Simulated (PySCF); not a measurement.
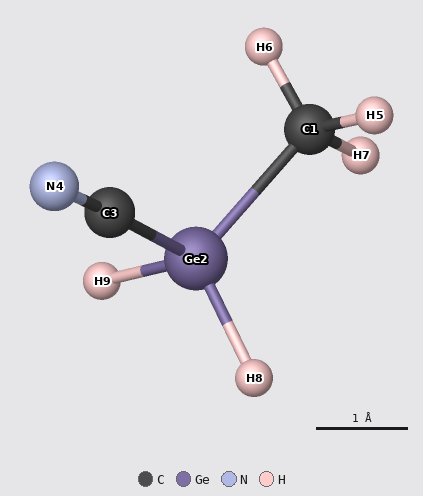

The starting structure (ball-and-stick view, seen at a tilt; atoms are numbered from 1 in the order of the input). Sticks mark near contacts.

**Run report: C2H5GeN, geometry relaxation**

System: C2H5GeN.
Method: PBE0-D3(BJ)/def2-SVP geometry optimisation, gas phase (PySCF 2.14.0).

The input:
```
{"job": {"xc": "PBE0", "basis": "def2-SVP", "d3": "d3bj", "grid": 1, "shake": 0.01, "kind": "geom"}, "charge": 0, "multiplicity": 1}
C     -1.251630    -0.422370     0.003370
Ge     0.355040     0.674640    -0.154090
C      1.861950    -0.412020     0.251180
N      2.821860    -1.063810     0.498030
H     -1.381350    -0.796790     0.997430
H     -1.246120    -1.231320    -0.694780
H     -2.138610     0.203260    -0.228720
H      0.428280     1.828250     0.812520
H      0.608400     1.203000    -1.518650
```

The first line tells a small driver script what to run in PySCF; the rest is the geometry in Å.

Command:
```bash
OMP_NUM_THREADS=1 python <driver script> task.json out
```

Log:
```
step   0  E = -2210.17541489  max force = 0.059108
step   1  E = -2210.17938141  max force = 0.007934
step   2  E = -2210.17996590  max force = 0.002990
step   3  E = -2210.18014168  max force = 0.001996
step   4  E = -2210.18023404  max force = 0.001553
step   5  E = -2210.18028492  max force = 0.001230
step   6  E = -2210.18029779  max force = 0.000353
optimisation converged
```

Trajectory as extended XYZ (Å, eV, eV/Å), 7 frames, from step=0 to step=6:
```
9
Properties=species:S:1:pos:R:3:forces:R:3 step=0 energy=-60141.93639
C    -1.2516   -0.4224    0.0034   -0.3161   1.6151  -0.3728
Ge    0.3550    0.6746   -0.1541   -0.6090  -0.4526   0.4286
C     1.8619   -0.4120    0.2512    3.0394  -2.0354   0.7734
N     2.8219   -1.0638    0.4980   -2.5343   1.6672  -0.6415
H    -1.3814   -0.7968    0.9974    0.0275  -0.4044   0.9855
H    -1.2461   -1.2313   -0.6948    0.1600  -0.8777  -0.6955
H    -2.1386    0.2033   -0.2287    0.2719  -0.1078   0.0513
H     0.4283    1.8282    0.8125   -0.1000   0.3441   0.4346
H     0.6084    1.2030   -1.5187    0.0605   0.2515  -0.9635
9
Properties=species:S:1:pos:R:3:forces:R:3 step=1 energy=-60142.04432
C    -1.2022   -0.3984    0.0034   -0.2868   0.4080  -0.1257
Ge    0.3715    0.7331   -0.1657   -0.1529  -0.1657   0.1102
C     1.8448   -0.4301    0.2537   -0.1796   0.0968  -0.0442
N     2.6092   -1.2540    0.5270    0.3462  -0.1899   0.0837
H    -1.3022   -0.7852    1.0219    0.1117  -0.1057   0.1387
H    -1.1658   -1.2289   -0.7079    0.1250  -0.1592  -0.0537
H    -2.1083    0.1866   -0.2185    0.0365   0.0370  -0.0060
H     0.4104    1.8943    0.8245   -0.0192   0.0593   0.1451
H     0.6003    1.2655   -1.5721    0.0191   0.0195  -0.2480
9
Properties=species:S:1:pos:R:3:forces:R:3 step=2 energy=-60142.06023
C    -1.2191   -0.3880   -0.0007   -0.1538   0.0930  -0.0386
Ge    0.3658    0.7184   -0.1627    0.0510   0.0424  -0.0026
C     1.8593   -0.4355    0.2572   -0.0482  -0.1190   0.0176
N     2.6527   -1.2372    0.5290    0.0326   0.1185  -0.0208
H    -1.3055   -0.7806    1.0215    0.0346  -0.0362   0.0002
H    -1.1700   -1.2250   -0.7104    0.0301  -0.0324   0.0235
H    -2.1191    0.2054   -0.2237    0.0415  -0.0022   0.0040
H     0.4001    1.8786    0.8421    0.0055  -0.0303   0.0147
H     0.5935    1.2469   -1.5860    0.0066  -0.0337   0.0020
9
Properties=species:S:1:pos:R:3:forces:R:3 step=3 energy=-60142.06501
C    -1.2346   -0.3828   -0.0036    0.0127  -0.0406   0.0095
Ge    0.3634    0.7069   -0.1605    0.0559   0.0627  -0.0243
C     1.8669   -0.4362    0.2581   -0.0726  -0.1027   0.0132
N     2.6896   -1.2087    0.5272    0.0200   0.0937  -0.0180
H    -1.3159   -0.7802    1.0184   -0.0107   0.0064  -0.0262
H    -1.1820   -1.2243   -0.7095   -0.0149   0.0181   0.0199
H    -2.1271    0.2187   -0.2277    0.0044  -0.0015   0.0011
H     0.4015    1.8615    0.8513    0.0049  -0.0181  -0.0113
H     0.5960    1.2280   -1.5874    0.0003  -0.0180   0.0360
9
Properties=species:S:1:pos:R:3:forces:R:3 step=4 energy=-60142.06752
C    -1.2448   -0.3811   -0.0049    0.0799  -0.0688   0.0242
Ge    0.3619    0.6978   -0.1590    0.0273   0.0410  -0.0164
C     1.8694   -0.4387    0.2585   -0.0517  -0.0758   0.0130
N     2.7214   -1.1794    0.5241    0.0148   0.0536  -0.0124
H    -1.3278   -0.7806    1.0160   -0.0253   0.0228  -0.0142
H    -1.1953   -1.2247   -0.7084   -0.0256   0.0266  -0.0011
H    -2.1310    0.2279   -0.2301   -0.0169  -0.0014  -0.0006
H     0.4046    1.8485    0.8563    0.0005  -0.0006  -0.0161
H     0.5993    1.2132   -1.5861   -0.0032   0.0025   0.0236
9
Properties=species:S:1:pos:R:3:forces:R:3 step=5 energy=-60142.06891
C    -1.2498   -0.3822   -0.0044    0.0632  -0.0414   0.0173
Ge    0.3610    0.6911   -0.1580    0.0029   0.0069  -0.0030
C     1.8696   -0.4430    0.2584   -0.0277  -0.0267   0.0075
N     2.7474   -1.1542    0.5195    0.0154   0.0106  -0.0056
H    -1.3384   -0.7807    1.0159   -0.0170   0.0177   0.0011
H    -1.2069   -1.2254   -0.7079   -0.0154   0.0148  -0.0112
H    -2.1322    0.2322   -0.2304   -0.0167  -0.0020  -0.0005
H     0.4067    1.8407    0.8574   -0.0013   0.0086  -0.0099
H     0.6004    1.2044   -1.5843   -0.0033   0.0116   0.0044
9
Properties=species:S:1:pos:R:3:forces:R:3 step=6 energy=-60142.06926
C    -1.2498   -0.3847   -0.0025    0.0182  -0.0090   0.0054
Ge    0.3602    0.6890   -0.1577   -0.0034  -0.0067   0.0015
C     1.8691   -0.4450    0.2572   -0.0060   0.0001   0.0038
N     2.7589   -1.1426    0.5147    0.0061  -0.0029  -0.0041
H    -1.3418   -0.7812    1.0180   -0.0036   0.0050   0.0041
H    -1.2110   -1.2267   -0.7074   -0.0027   0.0024  -0.0056
H    -2.1323    0.2305   -0.2285   -0.0058  -0.0020   0.0004
H     0.4066    1.8399    0.8559   -0.0007   0.0058  -0.0030
H     0.5980    1.2036   -1.5834   -0.0021   0.0073  -0.0025
```

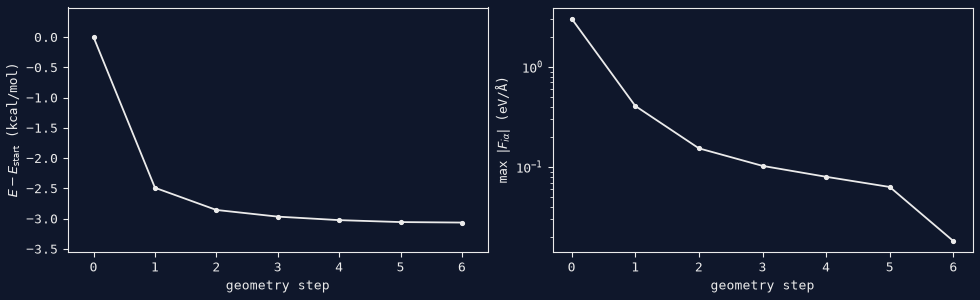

Progress of the relaxation, step by step (steps are counted from 0).

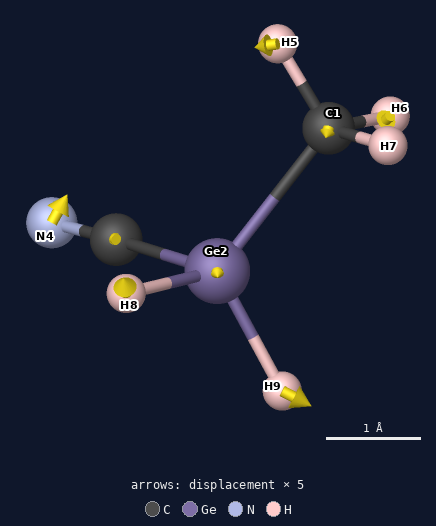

The starting structure with the displacements as yellow arrows, magnified 5 times (ball-and-stick view, seen at an oblique angle). The two geometries are laid on each other by the best rigid fit. Over 6 geometry steps the energy falls by 3.06 kcal/mol. The largest force component goes from 3 to 0.018 eV/Å. The atom that moves furthest after the best rigid fit is H9 (0.071 Å). By element the largest moves are H 0.071 Å, N 0.070 Å, C 0.025 Å, Ge 0.019 Å. Distances before and after: Ge2–H9 1.485 → 1.534 Å, Ge2–C3 1.902 → 1.933 Å, C1–H5 1.070 → 1.099 Å, Ge2–H8 1.507 → 1.534 Å. Among the angles that change: H8–Ge2–H9 108.0° → 111.0°. (Atoms are counted from 1 in the order of the input.)

Results in brief:

- outcome: converged
- total energy: −2210.180298 hartree
- dipole moment: 4.13 D
- point group: Cs
- hardware: 1 CPU thread, shared host
- wall time: 23 s
- peak memory: 0.41 GiB

Hardware: one thread of Arm Neoverse V1. The machine was shared with other jobs.
